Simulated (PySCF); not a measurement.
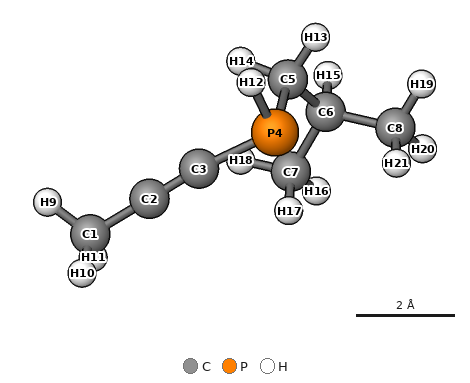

Fig. 1: The structure as given in the input (ball-and-stick view, seen at a tilt; atoms are numbered from 1 in the order of the input). Bond lengths as drawn: C–C 1.22 to 1.53 Å, C–H 1.10 to 1.11 Å, C–P 1.77 to 1.87 Å and H–P 1.43 Å.

**Excited-state calculation, with input and output: C$_{7}$H$_{13}$P**

The run: excited-state calculation of C$_{7}$H$_{13}$P. Method and program: TDDFT wB97X-D/def2-SVPD, vertical, gas phase, core orbitals frozen in the response (PySCF 2.14.0).

The geometry comes from this level: PBE0-D3(BJ)/def2-SVP. It belongs to a series of runs on one base structure; here: CH3 replaced by propynyl.

Input file
```
{"job": {"kind": "uv", "xc": "wB97X-D", "basis": "def2-SVPD", "ip": true, "dynamic": true}, "charge": 0, "multiplicity": 1}
C      4.538918    -0.431710    -0.347574
C      3.267243    -0.378988     0.350444
C      2.197501    -0.341221     0.931940
P      0.663108    -0.107099     1.782028
C     -0.563488    -0.857330     0.581052
C     -1.167170     0.138649    -0.415412
C     -0.107661     0.777691    -1.306707
C     -2.019711     1.194722     0.279818
H      4.895189    -1.467745    -0.461462
H      5.312668     0.135802     0.193428
H      4.449003     0.006162    -1.354370
H      0.764700    -1.248016     2.634691
H     -1.364400    -1.275905     1.214303
H     -0.090464    -1.700542     0.054458
H     -1.836336    -0.454946    -1.065595
H     -0.573710     1.409427    -2.078785
H      0.572932     1.417615    -0.720952
H      0.510138     0.018405    -1.810364
H     -2.827210     0.734906     0.871330
H     -2.483925     1.872013    -0.453545
H     -1.411108     1.807892     0.964217
```

The first line tells a small driver script what to run in PySCF; the rest is the geometry in Å.

Hardware: 1 CPU thread, shared host.

Launch command:
```bash
OMP_NUM_THREADS=1 python <driver script> task.json out
```

Log
```
coarse grid: 17288 points
cycle   1  E = -615.3565123084  dE =  8.137e-01  |g| = 3.275e-01  |ddm| = 7.768e+00
cycle   2  E = -615.3787201368  dE = -2.221e-02  |g| = 2.156e-01  |ddm| = 1.483e+00
cycle   3  E = -615.3902843627  dE = -1.156e-02  |g| = 6.430e-02  |ddm| = 5.001e-01
cycle   4  E = -615.3910593469  dE = -7.750e-04  |g| = 3.810e-02  |ddm| = 1.807e-01
cycle   5  E = -615.3914256227  dE = -3.663e-04  |g| = 5.125e-03  |ddm| = 7.847e-02
cycle   6  E = -615.3914343074  dE = -8.685e-06  |g| = 1.445e-03  |ddm| = 2.238e-02
final grid: 160224 points
cycle   7  E = -615.4790961829  dE = -1.806e-04  |g| = 5.348e-03  |ddm| = 1.962e-01
cycle   8  E = -615.4791015705  dE = -5.388e-06  |g| = 3.610e-03  |ddm| = 2.725e-02
cycle   9  E = -615.4791048703  dE = -3.300e-06  |g| = 7.181e-04  |ddm| = 7.357e-03
cycle  10  E = -615.4791049943  dE = -1.240e-07  |g| = 4.370e-04  |ddm| = 2.777e-03
cycle  11  E = -615.4791050396  dE = -4.529e-08  |g| = 1.278e-04  |ddm| = 9.973e-04
cycle  12  E = -615.4791050442  dE = -4.622e-09  |g| = 2.980e-05  |ddm| = 3.841e-04
cycle  13  E = -615.4791050446  dE = -3.588e-10  |g| = 1.011e-05  |ddm| = 1.662e-04
```

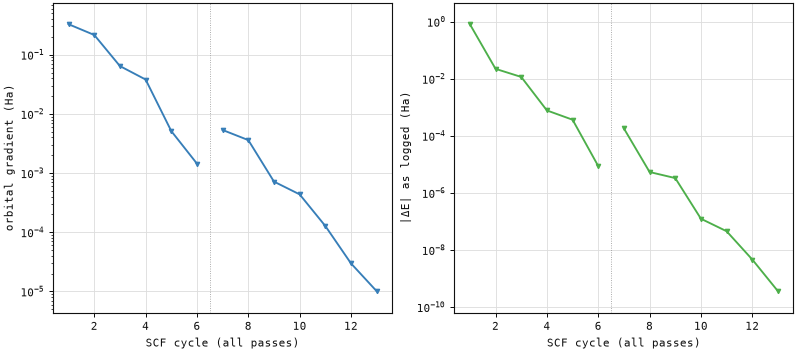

Fig. 2: Convergence of the self-consistent field: orbital gradient and size of the energy change against the SCF cycle. The dotted line marks the change from a coarse to the final integration grid. The first 6 cycles use a coarse grid, the final grid takes over at cycle 7, and the field converges after 13 cycles in all.

```
converged SCF energy = -615.4791050446

Static polarisability (au): isotropic 112.415, principal 88.539 103.142 145.563

Singlet excitations
state   eV       nm        f      main configurations
  1   5.2692    235.3   0.01966   H->L 0.77
  2   5.9586    208.1   0.03161   H->L+2 0.49, H-1->L 0.26
  3   6.4435    192.4   0.01449   H-1->L+2 0.39, H->L+1 0.19, H->L 0.08
  4   6.4687    191.7   0.00822   H->L+1 0.36, H-1->L+2 0.26
  5   6.8626    180.7   0.22110   H->L+7 0.26, H->L+2 0.22, H-1->L 0.16
  6   6.9794    177.6   0.03610   H-2->L 0.42, H->L+7 0.09, H->L+1 0.09
  7   7.3210    169.4   0.04056   H-1->L+1 0.52, H-1->L 0.12
  8   7.3389    168.9   0.03388   H->L+3 0.25, H->L+4 0.23, H-1->L+1 0.19
  9   7.5527    164.2   0.13789   H->L+7 0.18, H-2->L 0.15, H->L+3 0.12
 10   7.7125    160.8   0.33119   H->L+4 0.25, H->L+7 0.21, H-1->L 0.13

Triplet excitations (Tamm-Dancoff, eV): 4.7728 4.8691 5.2775 5.8868
Vertical ionisation energy (delta-SCF) = 8.3713 eV
```

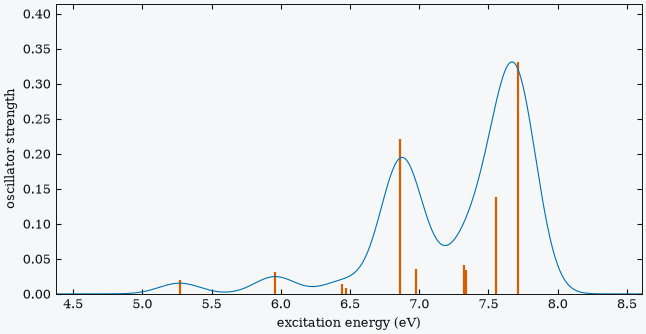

Fig. 3: Computed excitations as sticks (degenerate states added up, dark ones marked on the axis), with a Gaussian envelope of 0.35 eV full width at half maximum, scaled to the tallest. Of the 10 states the lowest lies at 5.27 eV (f = 0.020); the strongest line is at 7.71 eV, or 161 nm (f = 0.331).

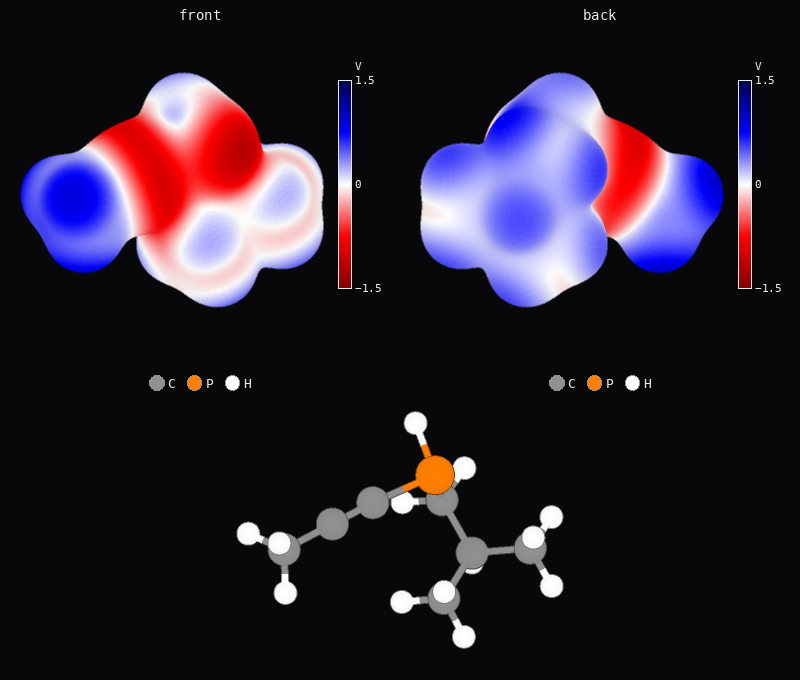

Fig. 4: The molecular electrostatic potential painted on the density surface at 0.002 e/bohr³, seen at a tilt and from behind; the colour scale runs from red (negative) to blue (positive). The bare structure is drawn below in the same view. A positive charge is drawn to the negative regions and a negative charge to the positive ones.

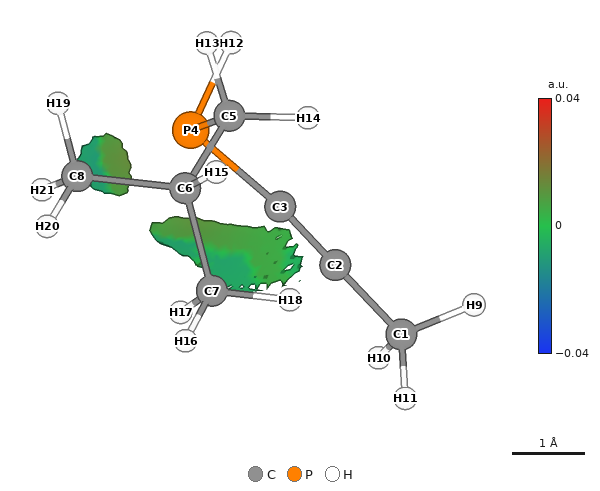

Fig. 5: Non-covalent interaction (NCI) plot: the surface where the reduced density gradient is 0.5, for densities under 0.05 a.u., coloured by sign(λ₂)ρ; seen at an oblique angle. Between H17 and C7 on one side and P4 and C3 on the other: a weak, van der Waals-like contact (green)

Key numbers

| quantity | value |
| --- | --- |
| outcome | converged |
| total energy | −615.479105 hartree |
| HOMO | −8.23 eV |
| LUMO | 1.84 eV |
| dipole moment | 1.61 D |
| mean polarisability | 112.41 a.u. |
| vertical ionisation energy | 8.37 eV |
| lowest singlet excitation | 5.27 eV |
| wall time | 4.5 min |
| peak memory | 1.3 GiB |

Hardware: one thread of Arm Neoverse V1. The machine was shared with other jobs.
